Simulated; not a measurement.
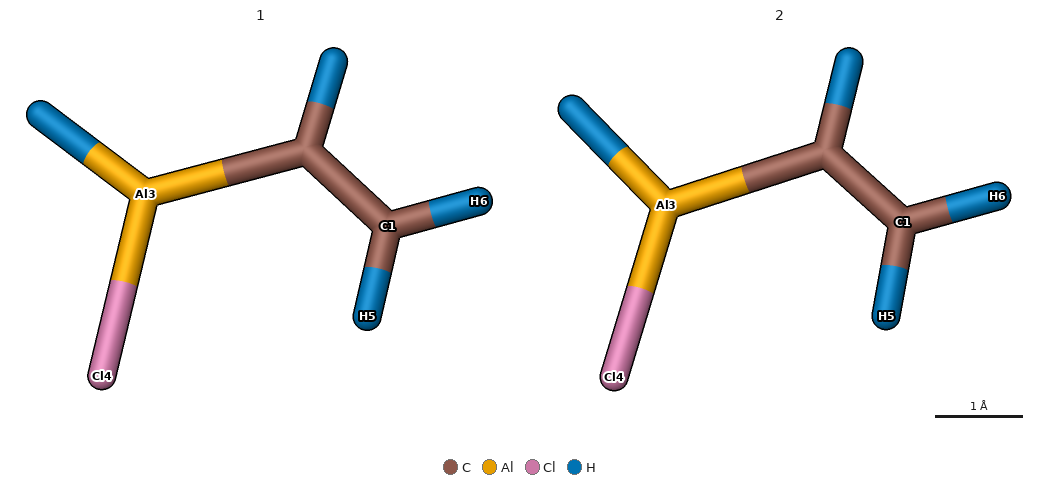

Two geometries of C$_{2}$H$_{4}$AlCl, drawn at one scale. One is the start of a relaxation, the other its converged end. The picture is a stick view, seen at a tilt.

These are results of an electronic-structure code, RKS PBE/6-31G, not measurements. Set-up: no spin polarisation; force threshold 0.015 eV/Å; at most 40 steps.

Which of the two is the end point?

Structure 1 is the relaxed one. The run was meant to prepare an end point of a later path (torsion) calculation, from a guessed geometry; whether the relaxed structure still is that end point isn't judged here. After 5 accepted moves (7 points after the start) the energy has fallen by 9.39 kcal/mol. Largest force component: 4.9 eV/Å at the start, 0.008 eV/Å at the end. The line search rejected the trial steps at points 2, 5 of the run, counted from 0. The largest move after the best rigid fit is that of an H atom, 0.16 Å. By element the largest moves are H 0.16 Å, Al 0.14 Å, Cl 0.08 Å, C 0.07 Å. Some distances before and after: Al–Cl 2.125 → 2.219 Å, C–C 1.269 → 1.357 Å, C–H 1.139 → 1.098 Å, Al–H 1.636 → 1.606 Å. Among the angles between lasting bonds that change: C–Al–H 117.3° → 128.6°, C–Al–Cl 121.7° → 115.5°, Cl–Al–H 121.0° → 115.9°. The run took 18 s on 1 thread of Arm Neoverse V2, on a shared host, peak memory 0.12 GiB.
